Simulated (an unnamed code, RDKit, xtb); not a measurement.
# C4H7NOS: ranking a sample of isomers

A sample of isomers of C4H7NOS is drawn. Aim: find which of them has the lowest free energy at 298.15 K, then its properties. The sample is small against all isomers, and the most stable one of this formula need not be in it.

The funnel: GFN2-xTB relaxations, single points with a density functional, relaxations at r2SCAN-D4/def2-SVP, harmonic vibrations (at GFN2-xTB), and a last energy at a higher level. All values are calculated.

### Step 1. Candidates

Isomers were taken from a list of plausible structures; this is a sample, not all of them. That gives 14 candidates.

| label | SMILES | spin |
| --- | --- | --- |
| c072 | C[C@H](CC#N)[SH]=O | singlet |
| c083 | N[C@@H]1C=C[S@@](=O)C1 | singlet |
| c102 | C=NC(=C)[S@](C)=O | singlet |
| c115 | C=C(NC=O)SC | singlet |
| c223 | C[C@](S)(C=N)C=O | singlet |
| c297 | NC(=O)[C@@H]1C[C@@H]1S | singlet |
| c307 | C/N=C/C(=O)CS | singlet |
| c523 | O=C/N=C\CCS | singlet |
| c592 | CC(=S)N(C)C=O | singlet |
| c613 | CC(=O)C(=N)CS | singlet |
| c631 | CCC(=S)NC=O | singlet |
| c701 | C[C@H](S)/C=N\C=O | singlet |
| c736 | C=C(SC)C(N)=O | singlet |
| c912 | C[S@](=O)CCC#N | singlet |

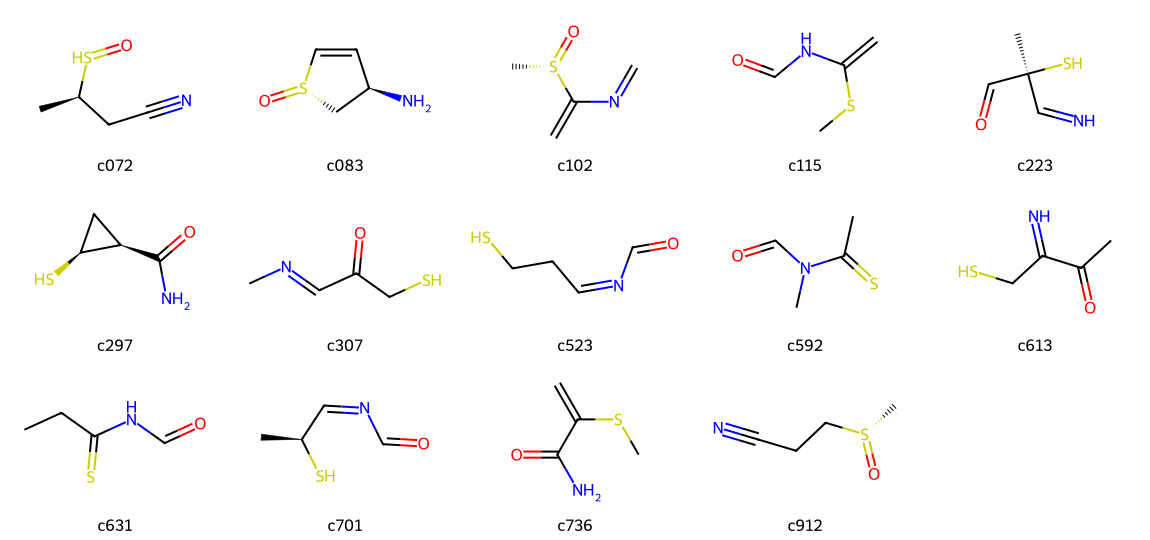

Structural formulas of the candidates.

Candidates are built by distance geometry, with a force field where one applies, in up to four conformers (letters a to d).

### Step 2. First filter: tight binding

All 45 starts are relaxed the same way. One of them, c223d (taken from a list of plausible isomers, embedded by distance geometry and MMFF94), in full:

start.xyz reads:

```xyz
14
c223d
C      1.415286     1.013455    -0.396843
C      0.163263     1.014227    -1.308160
C      0.168333     2.232502    -2.187763
C     -1.048485     0.925553    -0.376804
N      0.519914     2.215381    -3.423750
O     -1.726474     1.912254    -0.115350
S      0.204726    -0.541452    -2.345503
H      1.423112     1.930802     0.208625
H      1.463684     0.109456     0.280065
H      2.333312     1.041760    -1.016883
H      0.357548    -1.422647    -1.320531
H     -0.032838     3.185947    -1.696255
H      0.731761     1.290812    -3.783431
H     -1.241478    -0.040672     0.111943
```

On the command line:

```
$ xtb start.xyz --gfn 2 --opt
```

What it wrote, cut to the lines that bear on the results:

```text
* xtb version 6.7.1
[...]
          :  # basis functions                  41          :
[...]
          :  # electrons                        40          :
[...]
          :  Hamiltonian                  GFN2-xTB          :
[...]
          :  net charge                          0          :
          :  unpaired electrons                  0          :
[...]
   *** convergence criteria satisfied after 12 iterations ***
[...]
   *** GEOMETRY OPTIMIZATION CONVERGED AFTER 68 ITERATIONS ***
[...]
   *** convergence criteria satisfied after 3 iterations ***
[...]
         ::                     SUMMARY                     ::
         :::::::::::::::::::::::::::::::::::::::::::::::::::::
         :: total energy             -22.303694038118 Eh    ::
         :: gradient norm              0.000736647822 Eh/a0 ::
         :: HOMO-LUMO gap              2.788737297391 eV    ::
         ::.................................................::
         :: SCC energy               -22.554090396969 Eh    ::
         :: -> isotropic ES            0.031826238069 Eh    ::
         :: -> anisotropic ES          0.002841222142 Eh    ::
         :: -> anisotropic XC          0.017124860453 Eh    ::
         :: -> dispersion             -0.010810050950 Eh    ::
         :: repulsion energy           0.250396358851 Eh    ::
         :: add. restraining           0.000000000000 Eh    ::
         :: total charge               0.000000000000 e     ::
         :::::::::::::::::::::::::::::::::::::::::::::::::::::
[...]
        20        2.0000           -0.3970397             -10.8040 (HOMO)
        21                         -0.2945555              -8.0153 (LUMO)
[...]
     #   Z          covCN         q      C6AA      α(0)
     1   6          3.780    -0.103    22.497     6.757
     2   6          3.894     0.035    19.935     6.347
     3   6          2.857     0.084    26.116     8.376
     4   6          2.904     0.211    23.545     7.956
     5   7          1.772    -0.276    27.976     7.832
     6   8          0.856    -0.315    20.054     6.004
     7  16          2.092    -0.234   151.078    20.687
     8   1          0.925     0.057     2.236     2.338
     9   1          0.925     0.062     2.170     2.304
    10   1          0.925     0.056     2.244     2.343
    11   1          0.923     0.166     1.292     1.777
    12   1          0.925     0.060     2.196     2.318
    13   1          0.860     0.168     1.283     1.774
    14   1          0.923     0.029     2.608     2.525
[...]
     #   Z sym  total        # sym  WBO       # sym  WBO       # sym  WBO
 ---------------------------------------------------------------------------
     1   6      3.990 --     2      1.000    10      0.984     9      0.980
                             8      0.975
     2   6      3.966 --     1      1.000     3      0.969     4      0.955
                             7      0.912
     3   6      3.968 --     5      1.992     2      0.969    12      0.945
     4   6      3.923 --     6      1.907     2      0.955    14      0.932
     5   7      3.068 --     3      1.992    13      0.932
     6   8      2.119 --     4      1.907
     7  16      2.095 --    11      0.957     2      0.912
     8   1      0.997 --     1      0.975
     9   1      0.996 --     1      0.980
    10   1      0.997 --     1      0.984
    11   1      0.973 --     7      0.957
[...]
molecular dipole:
                 x           y           z       tot (Debye)
 q only:        0.508       0.032      -0.043
   full:        0.480      -0.158       0.334       1.540
molecular quadrupole (traceless):
[...]
          | TOTAL ENERGY              -22.303694038118 Eh   |
          | GRADIENT NORM               0.000736647822 Eh/α |
          | HOMO-LUMO GAP               2.788737297391 eV   |
           -------------------------------------------------
[...]
```

### Step 3. Distinct minima at GFN2-xTB

45 of the 45 relaxations converged; 1 ended on a minimum already found. 44 distinct structures remain, the lowest 22 here:

| label | start | SMILES after | spin | energy (kcal/mol) |
| --- | --- | --- | --- | --- |
| c592a | drawn | CC(=S)N(C)C=O | singlet | 0.0 |
| c592b | drawn | CC(=S)N(C)C=O | singlet | 0.1 |
| c592c | drawn | CC(=S)N(C)C=O | singlet | 0.6 |
| c631b | drawn | CCC(=S)NC=O | singlet | 3.3 |
| c631a | drawn | CCC(=S)NC=O | singlet | 4.0 |
| c592d | drawn | CC(=S)N(C)C=O | singlet | 7.5 |
| c631c | drawn | CCC(=S)NC=O | singlet | 9.4 |
| c297a | drawn | NC(=O)[C@@H]1C[C@@H]1S | singlet | 11.9 |
| c297b | drawn | NC(=O)[C@@H]1C[C@@H]1S | singlet | 15.4 |
| c115a | drawn | C=C(NC=O)SC | singlet | 20.0 |
| c701a | drawn | C[C@H](S)/C=N\C=O | singlet | 20.2 |
| c701b | drawn | C[C@H](S)/C=N\C=O | singlet | 21.2 |
| c736a | drawn | C=C(SC)C(N)=O | singlet | 21.6 |
| c736c | drawn | C=C(SC)C(N)=O | singlet | 22.1 |
| c701d | drawn | C[C@H](S)/C=N\C=O | singlet | 22.1 |
| c701c | drawn | C[C@H](S)/C=N\C=O | singlet | 22.2 |
| c523b | drawn | O=C/N=C\CCS | singlet | 23.2 |
| c523c | drawn | O=C/N=C\CCS | singlet | 23.2 |
| c523d | drawn | O=C/N=C\CCS | singlet | 23.7 |
| c115b | drawn | C=C(NC=O)SC | singlet | 23.8 |
| c523a | drawn | O=C/N=C\CCS | singlet | 24.4 |
| c307a | drawn | C/N=C/C(=O)CS | singlet | 30.0 |

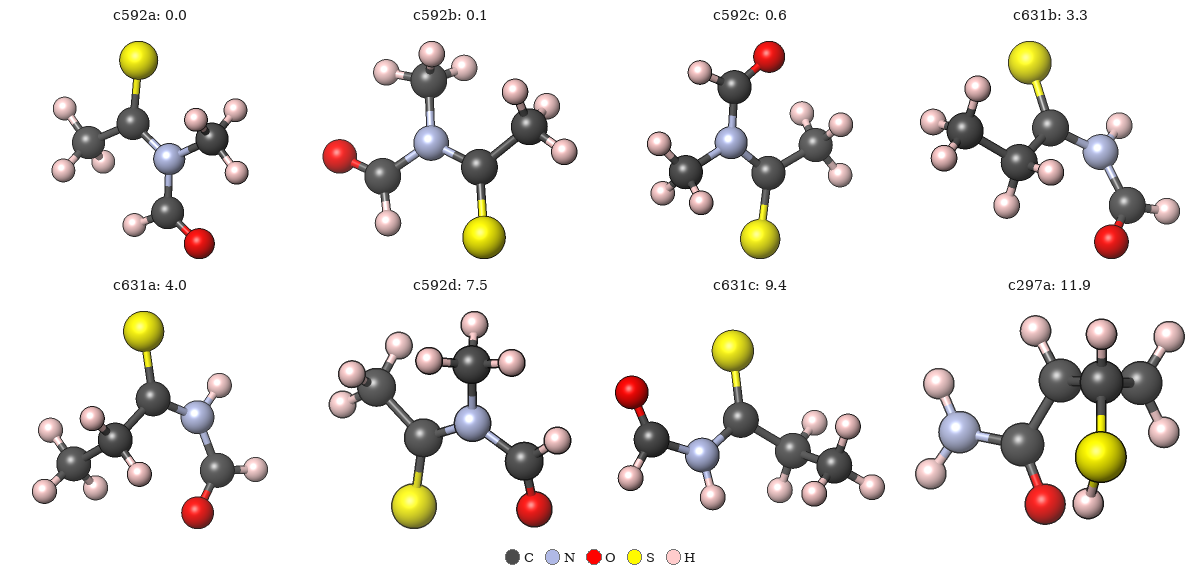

The 8 lowest minima that did not fall apart, with their GFN2-xTB energies in kcal/mol.

### Step 4. Screening with a density functional

A choice of the minima (the low ones first, few conformers of a pattern, up to a cap) and the lowest that fell apart get a single point at r2SCAN-D4/def2-SVP on the tight-binding geometry, and one at HF/STO-3G for comparison. The lowest singlets are also tried as triplets at the same geometry (label ending in t). Within 30 kcal/mol but not screened, among others: c592c, c592d, c631c, c701d, c701c, c523d, c523a. The first, c592a:

input.yaml reads:

```yaml
crystal:
  periodic: [false, false, false]
  atoms:
    - symbol: C
      position_ang: [0.088813, -0.454254, -0.788040]
    - symbol: C
      position_ang: [0.490090, -0.065101, 0.597627]
    - symbol: C
      position_ang: [2.139833, 0.678523, 2.208536]
    - symbol: C
      position_ang: [2.780421, 0.340599, -0.093801]
    - symbol: N
      position_ang: [1.784614, 0.304223, 0.852075]
    - symbol: O
      position_ang: [3.916122, 0.659482, 0.137840]
    - symbol: S
      position_ang: [-0.613600, -0.079800, 1.805482]
    - symbol: H
      position_ang: [0.649217, -1.322949, -1.133734]
    - symbol: H
      position_ang: [0.245583, 0.363614, -1.491321]
    - symbol: H
      position_ang: [-0.968481, -0.705853, -0.781335]
    - symbol: H
      position_ang: [3.194035, 0.946244, 2.215003]
    - symbol: H
      position_ang: [1.534173, 1.525081, 2.532305]
    - symbol: H
      position_ang: [1.960145, -0.156676, 2.885711]
    - symbol: H
      position_ang: [2.444133, 0.048932, -1.096833]
basis:
  gaussian:
    orbitals: def2-SVP
hamiltonian:
  xc: r2scan
  dispersion: d4
scf:
  lower_state_search: "off"
```

On the command line:

```
$ dft run input.yaml --threads 4 --pin off --max-ram 7830MiB --events-out events.jsonl --progress --plain --runs-dir runs
```

What it wrote, cut to the lines that bear on the results:

```text
Warning: RAYON_NUM_THREADS=4 ignored (pool sized by the plan → 4); use --threads N
Functional definition: r2SCAN
  name "r2SCAN"
[...]
1558 factors; their error is unknown
[...]
mean field -18620.33936911 eV, -684.2848504956 hartree, gradient 8.1e-6 eV, S^2 0.000000; 0 other end points of the search recorded, 0 dependent functions left out
reference -18620.33937841 eV, -684.2848508372 hartree; 31, 31 occupied and 106, 106 virtual orbitals, 1558 factors
Total energy: -18620.43430223 eV, -684.2883392234 hartree
Checks for a lower state left out: stability, starts, cluster_reference, orbital_swaps, neighbouring_geometries, increment
```

Run time: 1.9 s. Hardware: 4 threads of Arm Neoverse V1, shared host; peak memory 0.18 GiB.

Relative energies in kcal/mol, each column from its lowest structure that stays in one piece:

| label | SMILES | spin | GFN2-xTB | HF/STO-3G | r2SCAN-D4/def2-SVP |
| --- | --- | --- | --- | --- | --- |
| c631b | CCC(=S)NC=O | singlet | 3.3 | 0.0 | 0.0 |
| c631a | CCC(=S)NC=O | singlet | 4.0 | 0.3 | 0.6 |
| c592a | CC(=S)N(C)C=O | singlet | 0.0 | 1.0 | 4.2 |
| c592b | CC(=S)N(C)C=O | singlet | 0.1 | 0.2 | 5.6 |
| c736a | C=C(SC)C(N)=O | singlet | 21.6 | 6.5 | 10.2 |
| c297a | NC(=O)[C@@H]1C[C@@H]1S | singlet | 11.9 | 6.6 | 11.0 |
| c736c | C=C(SC)C(N)=O | singlet | 22.1 | 7.8 | 12.5 |
| c297b | NC(=O)[C@@H]1C[C@@H]1S | singlet | 15.4 | 7.3 | 13.8 |
| c115a | C=C(NC=O)SC | singlet | 20.0 | 6.6 | 18.2 |
| c115b | C=C(NC=O)SC | singlet | 23.8 | 8.8 | 21.5 |
| c701a | C[C@H](S)/C=N\C=O | singlet | 20.2 | 21.9 | 24.4 |
| c701b | C[C@H](S)/C=N\C=O | singlet | 21.2 | 18.0 | 27.6 |
| c523c | O=C/N=C\CCS | singlet | 23.2 | 19.2 | 28.7 |
| c523b | O=C/N=C\CCS | singlet | 23.2 | 18.3 | 29.4 |
| c631bt | CCC(=S)NC=O | triplet | – | – | 61.1 |
| c592at | CC(=S)N(C)C=O | triplet | – | – | 62.1 |

### Step 5. Relaxing the best candidates

5 candidates are relaxed at r2SCAN-D4/def2-SVP (chosen among the lowest in one piece, one conformer a pattern). The first, c631b:

input.yaml reads:

```yaml
crystal:
  periodic: [false, false, false]
  atoms:
    - {symbol: C, position_ang: [0.638557, 2.034732, 1.087033]}
    - {symbol: C, position_ang: [0.608262, 1.302426, -0.245382]}
    - {symbol: C, position_ang: [1.685836, 0.284916, -0.379620]}
    - {symbol: C, position_ang: [0.948254, -0.385866, -2.650232]}
    - {symbol: N, position_ang: [1.754630, -0.448262, -1.545613]}
    - {symbol: O, position_ang: [0.007489, 0.340862, -2.808230]}
    - {symbol: S, position_ang: [2.807092, -0.030003, 0.764026]}
    - {symbol: H, position_ang: [1.586764, 2.550160, 1.217745]}
    - {symbol: H, position_ang: [-0.165576, 2.764112, 1.126968]}
    - {symbol: H, position_ang: [0.518190, 1.334434, 1.909813]}
    - {symbol: H, position_ang: [0.700756, 2.011988, -1.074122]}
    - {symbol: H, position_ang: [-0.355698, 0.802706, -0.385907]}
    - {symbol: H, position_ang: [2.516650, -1.118055, -1.556476]}
    - {symbol: H, position_ang: [1.279144, -1.113391, -3.412926]}
basis:
  gaussian:
    orbitals: def2-SVP
hamiltonian:
  xc: r2scan
  dispersion: d4
scf:
  lower_state_search: off
relax:
  f_tol: 0.006
```

On the command line:

```
$ dft run input.yaml --threads 4 --pin off --max-ram 7830MiB --events-out events.jsonl --progress --plain --runs-dir runs
```

What it wrote, cut to the lines that bear on the results:

```text
Warning: RAYON_NUM_THREADS=4 ignored (pool sized by the plan → 4); use --threads N
[...]
Functional definition: r2SCAN
  name "r2SCAN"
[...]
1558 factors; their error is unknown
[...]
mean field -18620.52418674 eV, -684.2916424181 hartree, gradient 3.3e-6 eV, S^2 0.000000; 0 other end points of the search recorded, 0 dependent functions left out
[...]
reference -18620.52419644 eV, -684.2916427747 hartree; 31, 31 occupied and 106, 106 virtual orbitals, 1558 factors
relax step   1: F+E_penalty+E_count = -18620.61607122 eV  Δ(F+E_penalty+E_count) = +0.000e0 eV  max|allowed force component| = 6.985e-1 eV/Å  Δτ_max = 0.0000 Å  (20 SCF iters, accepted)
[...]
relax step   7: F+E_penalty+E_count = -18620.67794164 eV  Δ(F+E_penalty+E_count) = -8.110e-6 eV  max|allowed force component| = 8.801e-3 eV/Å  Δτ_max = 0.0023 Å  (24 SCF iters, accepted)
[...]
Atom 5 at    -0.010809     0.353848    -2.826186 Å, force     0.000080    -0.000041     0.000258 eV/Å
Atom 6 at     2.855376    -0.069709     0.780989 Å, force    -0.001127    -0.000027    -0.001129 eV/Å
Atom 7 at     1.570370     2.596198     1.248303 Å, force     0.000019     0.000067    -0.000197 eV/Å
Atom 8 at    -0.201357     2.779094     1.103696 Å, force    -0.000054     0.000083     0.000028 eV/Å
Atom 9 at     0.502449     1.371858     1.950845 Å, force    -0.000003    -0.000036    -0.000105 eV/Å
Atom 10 at     0.706976     1.981118    -1.081039 Å, force     0.000194     0.000140     0.000300 eV/Å
Atom 11 at    -0.334649     0.786947    -0.395781 Å, force    -0.000087    -0.000114     0.000657 eV/Å
Atom 12 at     2.509963    -1.131735    -1.587573 Å, force     0.000747    -0.000482     0.000257 eV/Å
Atom 13 at     1.271645    -1.118562    -3.440548 Å, force     0.000919    -0.000390     0.000711 eV/Å
Dipole moment:     0.052349    -0.202221    -0.271830 e Å
Checks for a lower state left out: stability, starts, cluster_reference, orbital_swaps, neighbouring_geometries, increment
```

Run time: 17 s. Hardware: 4 threads of Arm Neoverse V1, shared host; peak memory 0.19 GiB.

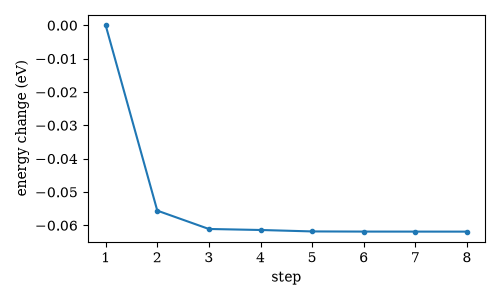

Energy along the run, all evaluated steps.

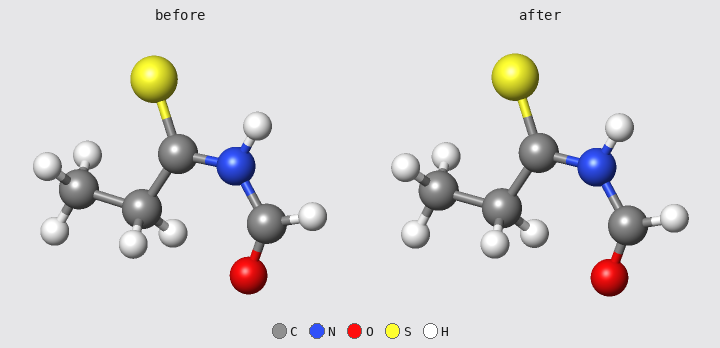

Before and after, at one scale.

After the run. Bond lengths: C1–C2 1.518 Å, C2–C3 1.504 Å, C3–N5 1.389 Å, C4–N5 1.388 Å, C4–O6 1.207 Å, C3–S7 1.647 Å, C1–H8 1.100 Å, C1–H9 1.100 Å, C1–H10 1.100 Å, C2–H11 1.105 Å, C2–H12 1.105 Å, N5–H13 1.020 Å, C4–H14 1.118 Å. Some angles: C1–C2–C3 115.3°, C2–C3–N5 116.9°, C2–C3–S7 124.9°, N5–C3–S7 118.2°, C3–N5–C4 130.6°, N5–C4–O6 126.5°, C1–C2–H11 111.5°, C1–C2–H12 111.5°, C3–C2–H11 107.5°, C3–C2–H12 107.5°.

### Step 6. After refinement

| label | spin | r2SCAN-D4/def2-SVP (kcal/mol) | r2SCAN-D4/def2-SVP, relaxed (kcal/mol) | time |
| --- | --- | --- | --- | --- |
| c631b | singlet | 0.0 | 0.0 | 17 s |
| c592a | singlet | 4.2 | 4.0 | 16 s |
| c736a | singlet | 10.2 | 9.8 | 27 s |
| c297a | singlet | 11.0 | 11.1 | 24 s |
| c115a | singlet | 18.2 | 18.2 | 18 s |

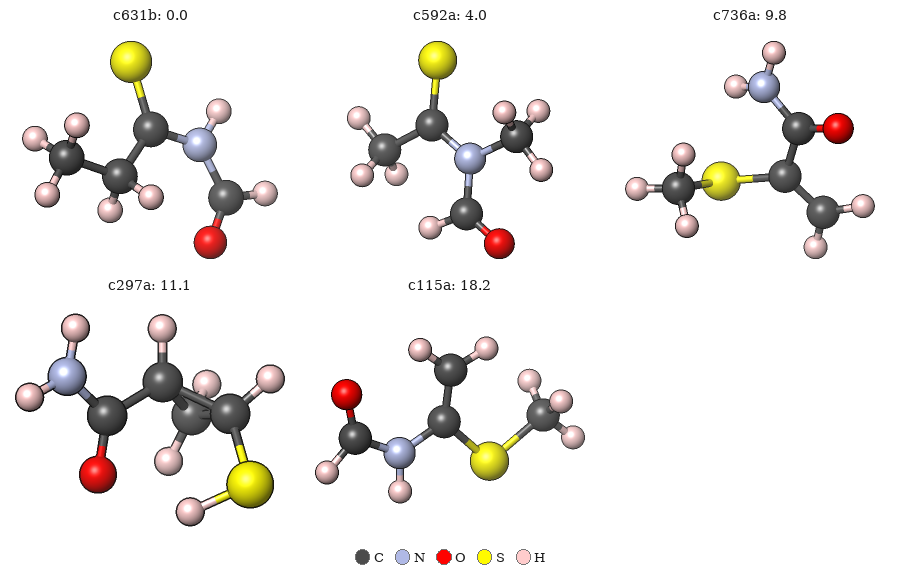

The relaxed structures, with energies at r2SCAN-D4/def2-SVP in kcal/mol.

### Step 7. Are they minima? Harmonic frequencies

The lowest few in one piece go on as finalists (c115a drops out). In this search the thermal terms come from GFN2-xTB at its own nearest minimum. The first, c631b:

start.xyz reads:

```xyz
14
c631b
C      0.625861     2.053468     1.096507
C      0.631093     1.294605    -0.217886
C      1.717272     0.264864    -0.361694
C      0.934249    -0.381142    -2.670845
N      1.751910    -0.450092    -1.551711
O     -0.010809     0.353848    -2.826186
S      2.855376    -0.069709     0.780989
H      1.570370     2.596198     1.248303
H     -0.201357     2.779094     1.103696
H      0.502449     1.371858     1.950845
H      0.706976     1.981118    -1.081039
H     -0.334649     0.786947    -0.395781
H      2.509963    -1.131735    -1.587573
H      1.271645    -1.118562    -3.440548
```

On the command line:

```
$ xtb start.xyz --gfn 2 --ohess tight
```

What it wrote, cut to the lines that bear on the results:

```text
* xtb version 6.7.1
[...]
          :  # basis functions                  41          :
[...]
          :  # electrons                        40          :
[...]
          :  Hamiltonian                  GFN2-xTB          :
[...]
          :  net charge                          0          :
          :  unpaired electrons                  0          :
[...]
   *** convergence criteria satisfied after 11 iterations ***
[...]
   *** GEOMETRY OPTIMIZATION CONVERGED AFTER 6 ITERATIONS ***
[...]
   *** convergence criteria satisfied after 3 iterations ***
[...]
         ::                     SUMMARY                     ::
         :::::::::::::::::::::::::::::::::::::::::::::::::::::
         :: total energy             -22.360674714661 Eh    ::
         :: gradient norm              0.000202191459 Eh/a0 ::
         :: HOMO-LUMO gap              1.728049128380 eV    ::
         ::.................................................::
         :: SCC energy               -22.615559670169 Eh    ::
         :: -> isotropic ES            0.036651534108 Eh    ::
         :: -> anisotropic ES          0.002132371566 Eh    ::
         :: -> anisotropic XC          0.009088918224 Eh    ::
         :: -> dispersion             -0.009894642494 Eh    ::
         :: repulsion energy           0.254884955508 Eh    ::
         :: add. restraining           0.000000000000 Eh    ::
         :: total charge               0.000000000000 e     ::
         :::::::::::::::::::::::::::::::::::::::::::::::::::::
[...]
        20        2.0000           -0.3687344             -10.0338 (HOMO)
        21                         -0.3052299              -8.3057 (LUMO)
[...]
molecular dipole:
                 x           y           z       tot (Debye)
 q only:       -0.016      -0.162      -0.306
   full:        0.042      -0.354      -0.552       1.671
molecular quadrupole (traceless):
[...]
          | TOTAL ENERGY              -22.360674714661 Eh   |
          | TOTAL ENTHALPY            -22.244571114834 Eh   |
          | TOTAL FREE ENERGY         -22.286591159868 Eh   |
          | GRADIENT NORM               0.000202241521 Eh/α |
[...]
```

### Step 8. Zero-point energy and free-energy terms

As xtb prints them, at 298.15 K, with its own treatment of low modes:

| label | SMILES | spin | lowest mode (cm⁻¹) | zero-point (kcal/mol) | G − E (kcal/mol) |
| --- | --- | --- | --- | --- | --- |
| c631b | CCC(=S)NC=O | singlet | 71 | 67.2 | 46.5 |
| c592a | CC(=S)N(C)C=O | singlet | 67 | 67.0 | 46.4 |
| c736a | C=C(SC)C(N)=O | singlet | 47 | 65.4 | 44.2 |
| c297a | NC(=O)[C@@H]1C[C@@H]1S | singlet | 68 | 65.7 | 45.6 |

(Part 1 of 2 ends here.)
